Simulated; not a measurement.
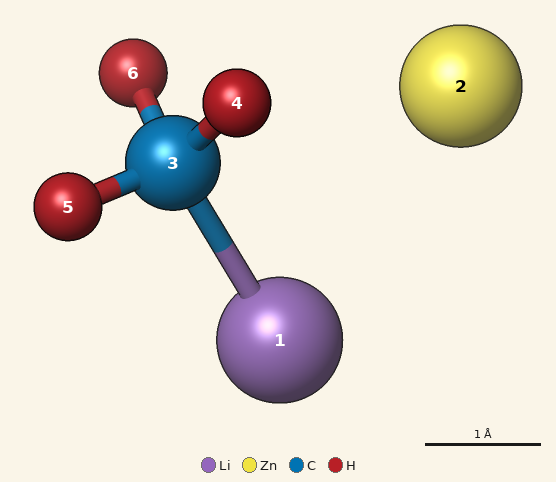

The geometry was computed by an optimisation with PBE0-D4/def2-TZVP. No frequency run is at hand to confirm it as a minimum.

Estimate the angles Li1–C3–H5, Li1–C3–H4, H4–C3–H6, H4–C3–H5.

```json
{"angle": "Li1–C3–H5", "degrees": "107.7"}
{"angle": "Li1–C3–H4", "degrees": "115.8"}
{"angle": "H4–C3–H6", "degrees": "106.0"}
{"angle": "H4–C3–H5", "degrees": "105.4"}
```

The PBE0-D4/def2-TZVP relaxation behind this (6 atoms in its input) took 49 s of wall time on 2 threads of AMD EPYC 7R43. The host was shared, so the time is rough. The program was a development build.
